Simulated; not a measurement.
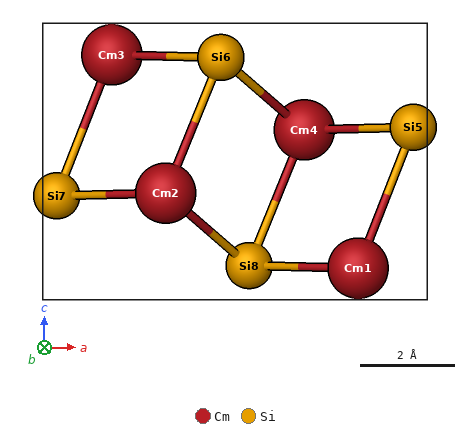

The input geometry (ball-and-stick view of the cell of the calculation, along the b axis; atoms are numbered from 1 in the order of the input). Near neighbours in the crystal (not all of them lie inside the picture): Cm has 7 Si at 3.06 to 3.25 Å; Si has 7 Cm at 3.06 to 3.25 Å and 2 Si at 2.54 Å.

**CmSi: geometry relaxation (part 1 of 2)**

CmSi (Pnma, 8 atoms in the cell), computed with DFT revPBE+U, scalar-relativistic, plane waves, PAW, Ueff = 4 eV on Cm f, spin-polarised.

Figures and captions count atoms from 1; the log counts them from 0 in places.

**Input**
```yaml
crystal:
  lattice:
    - [8.2270270783, 0.0, 0.0]
    - [0.0, 3.9617933046, 0.0]
    - [0.0, 0.0, 5.9129071649]
  atoms:
    - { symbol: Cm, position: [0.8198679736, 0.25, 0.114468455], spin: 7.63 }
    - { symbol: Cm, position: [0.3198679736, 0.25, 0.385531545], spin: 7.63 }
    - { symbol: Cm, position: [0.1801321707, 0.75, 0.8855307611], spin: -7.63 }
    - { symbol: Cm, position: [0.6801321707, 0.75, 0.6144692389], spin: -7.63 }
    - { symbol: Si, position: [-0.036722843, 0.25, 0.6238122846] }
    - { symbol: Si, position: [0.463277157, 0.25, 0.8761877154] }
    - { symbol: Si, position: [1.0367226987, 0.75, 0.3761871304] }
    - { symbol: Si, position: [0.5367226987, 0.75, 0.1238128696] }
basis:
  ecutwfc: 420
  ecutrho_ratio: 4
kpoints:
  mp_grid: { grid: [4, 6, 4] }
hamiltonian:
  xc: revpbe
  hubbard: { sites: [{ species: Cm, l: f, u_eff: 4.0 }] }
scf:
  occupations: { method: gaussian, width: 0.05 }
  lower_state_search: "off"
output:
  forces: true
  stress: true
  eigenvalues: true
  populations: true
magnetization:
  spin_polarized: true
relax:
  f_tol: 0.02
  max_steps: 40
  cell: { stress_tol: 0.2, fix: [volume] }
checkpoint:
  read: start.run
  write: ck
  compress: false
  write_wavefunctions: false
  write_every: 100000
```

Machine: 8 threads of Arm Neoverse V1, 24 GiB of memory available, shared host.

Launched with:
```bash
dft run input.yaml --threads 8 --pin off --max-ram 12288MiB --backend cpu --events-out ev --progress --plain --runs-dir out
```

**The program's output**
```
Warning: checkpoint.read: spin seed differs: saved 6a254ea9b0bd…, current ef3ce8b714aa…; the loaded state replaces the seed-built initial guess (but the starting_ns of a DFT+U solve that opens without the state's occupation matrices), so the run may converge into the producing seed's basin, or, where the symmetry group that follows from this deck's starting moments and starting_ns does not hold the saved magnetisation, lose that magnetisation at its first build. Where atoms have moved since the state was saved, this difference can also decide whether moments are moved with them. A self-consistent run of this deck without the state starts from its starting moments and, under a DFT+U term, its starting_ns
Warning: checkpoint.read: hamiltonian.xc differs: saved pbe, current revpbe; the SCF iterates under this deck's functional from the saved state
Cm: projections on atomic orbitals take those of the free atom [Xe 4f14 5d10] 5f7 6s2 6p6 6d1 7s2, of charge +0.00 (hamiltonian.pseudopotentials.projection_atoms); the dataset's partial waves leave at most 1.5e-4 of an orbital's norm unspanned inside its sphere
Si: projections on atomic orbitals take those of the free atom [Ne] 3s2 3p2, of charge +0.00 (hamiltonian.pseudopotentials.projection_atoms); the dataset's partial waves leave at most 6.1e-8 of an orbital's norm unspanned inside its sphere
Engine: dft, aarch64-unknown-linux-gnu
Pseudopotentials: kind: paw
Pseudopotential: Cm, paw, valence charge 18, recommended cutoff 420 eV (normal), Cm.paw
Pseudopotential: Si, paw, valence charge 4, recommended cutoff 420 eV (normal), Si.paw
Functional definition: revPBE
  parameter kappa = 1.245
  parameter beta = 0.06672455060314922
  exchange = pbe_x(kappa = kappa, mu = beta*pi^2/3)
  correlation = pbe_c(beta = beta)
Crystal: 8 atoms, lattice volume = 192.724 Å³
Basis set: ecut = 420 eV, 3765 PW (Γ), exchange–correlation on 120×54×80 points (8 copies of the dense FFT grid, shifted against one another)
Bands: 72, of which v1, the nominal top of the filled ones, is band 44 counted from 1 (43 counted from 0)
Symmetry: 4 space group operations
Space group: Pmc21 (ITA 26), of the structure as read, at distance tolerance 5.8e-5 Å
Magnetic group: BNS 62.443 (UNI 541), of the structure as read, at distance tolerance 5.8e-5 Å
k-points: 36 of 96 (time reversal used)
Non-local potential: Cm, projectors of the file, l = 0: 3, l = 1: 2, l = 2: 2, l = 3: 3
Non-local potential: Si, projectors of the file, l = 0: 2, l = 1: 2, l = 2: 2
PAW form: soft (Blöchl's): semilocal exchange-correlation on the pseudo side does not see the compensation charge
PAW frozen core: Cm, regenerated for the run's functional, and the local potential with it (the file was generated under x = pbe(κ = 0.804, μ = 0.2195149727645171), c = pbe(β = 0.06672455060314922))
PAW frozen core: Si, regenerated for the run's functional, and the local potential with it (the file was generated under x = pbe(κ = 0.804, μ = 0.2195149727645171), c = pbe(β = 0.06672455060314922))
PAW one-centre angular grid: Cm, 590 points (default); XC on 64 Gauss nodes
PAW one-centre angular grid: Si, 110 points (default); XC on 64 Gauss nodes
Initial density: read from a saved state, or passed on in memory by an earlier SCF of this step, an earlier step, the calling program or the single point that the run made first
Starting moments: Σ|m| = 30.52 μB on 4 of 8 sites; this step starts from the density that it was given
Initial wavefunctions: pseudopotential atomic-orbital guess
Functional: x = revpbe(κ = 1.245, μ = 0.2195149727645171), c = pbe(β = 0.06672455060314922)
iter 1 solved again at ethr=4.78e-6 eV; its pass at ethr=3.10e-3 eV (dr2=4.20e-3 eV) is discarded
SCF iter   1: F=—  HF=-67394.164247 eV  |F-HF|=—  |Δ(HF+E_count)|=         —  Δρ=8.55e-4 (↑8.55e-4 ↓8.55e-4)  dr2=4.18e-3  dr2_m=3.44e-4  M=-0.000 μB ∫|m|=29.263 μB  β_m=0.30  ethr=4.78e-6  ⟨swp⟩=2.8  Hψ=31869  notcnv=0
preconditioner: auto → Kerker (q_TF=auto, 2.394 Å⁻¹)  [metal: Δε(μ)=0.033 eV  Ē_g=12.086 eV  σ=0.050 eV  W_gap=0.36  n_scr=44 (ndim 8)  ℏωp=23.9 eV  f_vac=0.000  D(μ)=6.68/eV (n_scr^D=52)]
spin=Collinear: Kerker preconditioning applied to the charge; magnetization (m = ρ↑ − ρ↓) channel mixes plain (no charge-response kernel on spin).
SCF iter   2: F=—  HF=-67394.163823 eV  |F-HF|=—  |Δ(HF+E_count)|=   4.24e-4  Δρ=5.85e-4 (↑5.85e-4 ↓5.85e-4)  dr2=2.00e-3  dr2_m=1.22e-4  M=-0.000 μB ∫|m|=29.261 μB  β_m=0.59  ethr=4.75e-6  ⟨swp⟩=1.0  Hψ=5184  notcnv=0
SCF iter   3: F=—  HF=-67394.163507 eV  |F-HF|=—  |Δ(HF+E_count)|=   3.16e-4  Δρ=1.36e-4 (↑1.36e-4 ↓1.36e-4)  dr2=1.18e-4  dr2_m=5.48e-7  M=0.000 μB ∫|m|=29.258 μB  β_m=0.69  ethr=2.27e-6  ⟨swp⟩=2.4  Hψ=6944  notcnv=0
SCF iter   4: F=—  HF=-67394.163500 eV  |F-HF|=—  |Δ(HF+E_count)|=   7.46e-6  Δρ=4.02e-5 (↑3.99e-5 ↓4.02e-5)  dr2=1.47e-5  dr2_m=6.22e-7  M=0.000 μB ∫|m|=29.258 μB  β_m=0.84  ethr=1.34e-7  ⟨swp⟩=2.1  Hψ=7291  notcnv=0
SCF iter   5: F=—  HF=-67394.163501 eV  |F-HF|=—  |Δ(HF+E_count)|=   8.58e-7  Δρ=5.70e-6 (↑5.60e-6 ↓5.70e-6)  dr2=3.46e-7  dr2_m=1.41e-8  M=-0.000 μB ∫|m|=29.259 μB  β_m=0.92  ethr=1.67e-8  ⟨swp⟩=2.2  Hψ=7412  notcnv=0
SCF iter   6: F=-67394.163501 eV  HF=-67394.163501 eV  |F-HF|=1.05e-9  |Δ(HF+E_count)|=   8.73e-8  Δρ=2.58e-6 (↑2.58e-6 ↓2.14e-6)  dr2=3.18e-8  dr2_m=1.72e-9  M=0.000 μB ∫|m|=29.259 μB  ethr=1.14e-10  ⟨swp⟩=5.5  Hψ=19589  notcnv=0
SCF 1 converged in 6 iterations: F = -67394.163501 eV  dr2 = 3.18e-8
  greatest PAW one-centre occupation: 0.995 electrons in one spin orbital (limit 2), on the Cm atom at site 1 (counted from 0), in its partial waves of l = 0
relax step   1: F+E_penalty+E_count = -67394.16350068 eV  Δ(F+E_penalty+E_count) = +0.000e0 eV  max|allowed force component| = 5.557e-3 eV/Å  Δτ_max = 0.0000 Å  P = -1.965 GPa  Ω = 192.724 Å³  fix = [volume]  reactions: volume -1.965 GPa  (6 SCF iters, dr2 threshold 1.00e-7 eV, accepted)
Initial density: handed on by an earlier stage of this run
Initial wavefunctions: pseudopotential atomic-orbital guess (no wavefunctions were taken with the density)
iter 1 solved again at ethr=4.69e-8 eV; its pass at ethr=3.10e-3 eV (dr2=4.13e-5 eV) is discarded
SCF iter   1: F=—  HF=-67394.163501 eV  |F-HF|=—  |Δ(HF+E_count)|=         —  Δρ=2.60e-6 (↑2.60e-6 ↓2.17e-6)  dr2=3.23e-8  dr2_m=1.70e-9  M=0.000 μB ∫|m|=29.259 μB  β_m=0.30  ethr=4.69e-8  ⟨swp⟩=3.1  Hψ=36160  notcnv=0
preconditioner: auto → Kerker (q_TF=auto, 2.394 Å⁻¹)  [metal: Δε(μ)=0.034 eV  Ē_g=12.089 eV  σ=0.050 eV  W_gap=0.37  n_scr=44 (ndim 8)  ℏωp=23.9 eV  f_vac=0.000  D(μ)=6.64/eV (n_scr^D=52)]
spin=Collinear: Kerker preconditioning applied to the charge; magnetization (m = ρ↑ − ρ↓) channel mixes plain (no charge-response kernel on spin).
SCF iter   2: F=—  HF=-67394.163501 eV  |F-HF|=—  |Δ(HF+E_count)|=   8.10e-8  Δρ=1.79e-6 (↑1.79e-6 ↓1.60e-6)  dr2=1.88e-8  dr2_m=7.11e-10  M=0.000 μB ∫|m|=29.259 μB  β_m=0.65  ethr=3.67e-11  ⟨swp⟩=2.4  Hψ=8148  notcnv=0
SCF iter   3: F=—  HF=-67394.163501 eV  |F-HF|=—  |Δ(HF+E_count)|=   4.45e-9  Δρ=4.75e-7 (↑4.75e-7 ↓4.58e-7)  dr2=1.98e-9  dr2_m=4.66e-11  M=0.000 μB ∫|m|=29.259 μB  β_m=0.69  ethr=2.13e-11  ⟨swp⟩=2.8  Hψ=7741  notcnv=0
SCF iter   4: F=-67394.163501 eV  HF=-67394.163501 eV  |F-HF|=4.37e-11  |Δ(HF+E_count)|=  3.35e-10  Δρ=2.08e-7 (↑2.04e-7 ↓2.08e-7)  dr2=2.58e-10  dr2_m=2.99e-11  M=-0.000 μB ∫|m|=29.259 μB  ethr=1.45e-12  ⟨swp⟩=4.4  Hψ=13727  notcnv=0
SCF 2 converged in 4 iterations: F = -67394.163501 eV  dr2 = 2.58e-10
  greatest PAW one-centre occupation: 0.995 electrons in one spin orbital (limit 2), on the Cm atom at site 3 (counted from 0), in its partial waves of l = 0
relax step   2: F+E_penalty+E_count = -67394.16350069 eV  Δ(F+E_penalty+E_count) = -8.760e-9 eV  max|allowed force component| = 5.547e-3 eV/Å  Δτ_max = 0.0000 Å  P = -1.965 GPa  Ω = 192.724 Å³  fix = [volume]  reactions: volume -1.965 GPa  stress off target by 5.52e-2 GPa on what of the cell is left free  SCF on the basis re-selected at this cell (its energy is not comparable with the rows above)  (4 SCF iters)
```

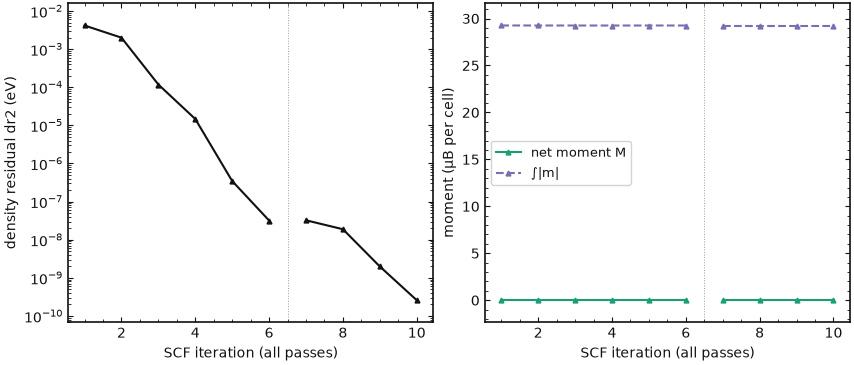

Convergence of the self-consistent field: density residual dr2 and magnetic moment against the SCF iteration. The dotted lines part the SCF passes of the relaxation: geometry steps, rejected trials and re-solves on a re-selected basis. The passes take 6 and 4 iterations. The net moment stays at 0.0 μB per cell.

```
basis re-selected at this cell: Δ(F+E_penalty+E_count) = -8.760e-9 eV, ΔP = +0.000 GPa vs the last step (what re-selecting the basis moved, of the pressure what is left beyond the Pulay correction that the steps carried, after the strain that the cell walked since its last selection, with what the two solves' SCF thresholds leave and, on support functions, any second-order correction that the steps lacked; it is no measure of the basis error at this ecutwfc). This SCF's stress stands 5.52e-2 GPa from its target on what of the cell is left free (relax.cell.stress_tol is 2.00e-1 GPa) and its largest allowed force component is 5.55e-3 eV/Å (relax.f_tol is 2.00e-2 eV/Å): within both
WARN: this result may not be the lowest state: it starts from a saved state, and a run that led to that state saw a lower one. See that run's warnings
WARN: this walk started from a saved state under which a lower one was seen (saved_state_not_lowest): [file] holds labels of the higher one, and is kept as [file]
SCF converged after 4 iterations
Magnetization: -0.0000 μB (44.0000 up, 44.0000 down)
Absolute magnetization: 29.2600 μB (∫|ρ↑−ρ↓|, with the PAW one-centre terms)
Spin contamination: 14.2355 ħ² per cell (⟨S²⟩ above its minimum at these occupations)
Per-site moments (μB) at R_I (Å): [(6.9420730098798415, 1.2615564471095357), (6.942073009879838, 1.261556447109536), (-6.94207221849564, 1.2615556408037625), (-6.942072218495645, 1.261555640803763), (0.014509151191269365, 1.0462297973742336), (0.014509151191269354, 1.0462297973742336), (-0.014509182791201006, 1.0462297973742336), (-0.014509182791200982, 1.0462297973742336)]
Free energy (F): -67394.163501 eV
Harris-Foulkes:  -67394.163501 eV  (|F-HF|=4.37e-11)
Internal energy: -67394.155206 eV  (E = F + TS)
E sigma→0 (E₀):  -67394.159354 eV
Entropy (-TS):   -0.008294 eV (-1.037 meV/atom)
Fermi energy:    12.653920 eV
--- Per-component energies (eV) ---
  E_band       = -32.558680
  E_kinetic    = 1583.946523
  E_local      = -8002.870478  (includes V_loc(G=0)·N_el)
  E_nonlocal   = 3211.278632
  E_hartree    = 3045.910965
  E_xc         = -927.744097
  E_vxc        = -957.593284  (∫ρ·V_xc dr)
  E_hubbard    = 0.600439  (on-site DFT+U / exact-exchange correction)
  E_vhub       = -55.046450  (the Hubbard potential's part of the band-sum identity)
  E_paw        = -57734.364234  (= ΣΔE_a)
  E_vpaw       = -1904.096181  (= ΣTr[D̂ρ^β])
  E_aug_tail   = 0.000030  (compensation charges beyond the density's cutoff)
  E_ewald      = -8570.869439
  E_core_change = -0.043547  (= ΣΔE_core)
  E_smearing   = -0.008294  (= −TS)
  E_closure    = 0.000000  (closes the sum)
  Σ components = -67394.163501   (vs F -67394.163501, Δ=0.00e0)
--- Forces (eV/Å), atoms counted from 1 ---
  atom   1  Cm     0.00457007     0.00000000    -0.00319285
  atom   2  Cm     0.00457007     0.00000000     0.00319285
  atom   3  Cm    -0.00457935     0.00000000     0.00321646
  atom   4  Cm    -0.00457935     0.00000000    -0.00321646
  atom   5  Si     0.00542120     0.00000000    -0.00554673
  atom   6  Si     0.00542120     0.00000000     0.00554673
  atom   7  Si    -0.00541186     0.00000000     0.00554689
  atom   8  Si    -0.00541186     0.00000000    -0.00554689
  max |Σ_I F_I| component: 1.07e-7 eV/Å
```

Run time: the revPBE+U fixed-volume relaxation behind this (8 atoms in its input) needed 33 s of wall time on 8 threads of Arm Neoverse V1. The machine was shared, and the program was a development build.
